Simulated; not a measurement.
System: C₂H₄ClSi (charge +1).

The calculation's input:

```
crystal:
  periodic: [false, false, false]
  atoms:
    - {symbol: C, position_ang: [-2.260499, 0.006896, -0.624311]}
    - {symbol: C, position_ang: [-1.096433, -0.190051, -0.375513]}
    - {symbol: Si, position_ang: [0.601179, -0.546809, -0.037660]}
    - {symbol: Cl, position_ang: [1.208941, 1.500624, 0.859927]}
    - {symbol: H, position_ang: [2.461229, 1.281919, 1.117984]}
    - {symbol: H, position_ang: [-3.293906, 0.179346, -0.845947]}
    - {symbol: H, position_ang: [1.530019, -0.589045, -1.175834]}
    - {symbol: H, position_ang: [0.902109, -1.407475, 1.114979]}
basis:
  gaussian: {orbitals: def2-TZVPP}
total_charge: 1
hamiltonian: {xc: pbe0, dispersion: d4}
output: {orbitals: {seedname: orbitals}}
```

Command:

```sh
dft run in.yaml --threads 2 --pin off --events-out ev --progress --plain --max-ram 4352MiB
```

Geometry: PBE0-D4/def2-TZVP.

These are results of RKS PBE0-D4/def2-TZVPP, not measurements.

Q: What can the converged electron density and electron localisation function tell about the bonding?

A: C–C (1.21 Å): ρ at the midpoint is about 2.9 e/Å³; the ELF peaks at about 0.85 between the atoms; a multiple bond.
C–Si (1.77 Å): the density is about 1.1 e/Å³ at the midpoint; the ELF peaks at about 0.95 between the atoms; a covalent bond.
Si–Cl (2.32 Å): ρ at the midpoint is about 0.54 e/Å³, with its minimum of 0.39 e/Å³ about 0.8 Å from Si; the ELF peaks at about 0.90 between the atoms: a polar covalent bond.
C–H (1.07 Å): the density is about 2.2 e/Å³ at the midpoint; the ELF climbs to about 1 towards the hydrogen, as it does in any bond to H; a covalent bond by its length.

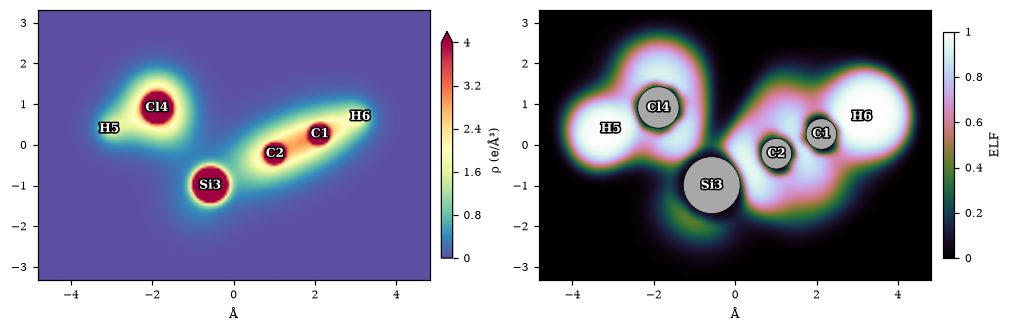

Computed electron density and electron localisation function on the plane of atoms C2, Si3 and Cl4, in this order. Grey discs cover the atomic cores in the ELF map. 

The PBE0-D4/def2-TZVPP run behind this (8 atoms in its input) took 3.2 s of wall time on 2 threads of Arm Neoverse V1. The host was shared with other jobs. The program was a development build.
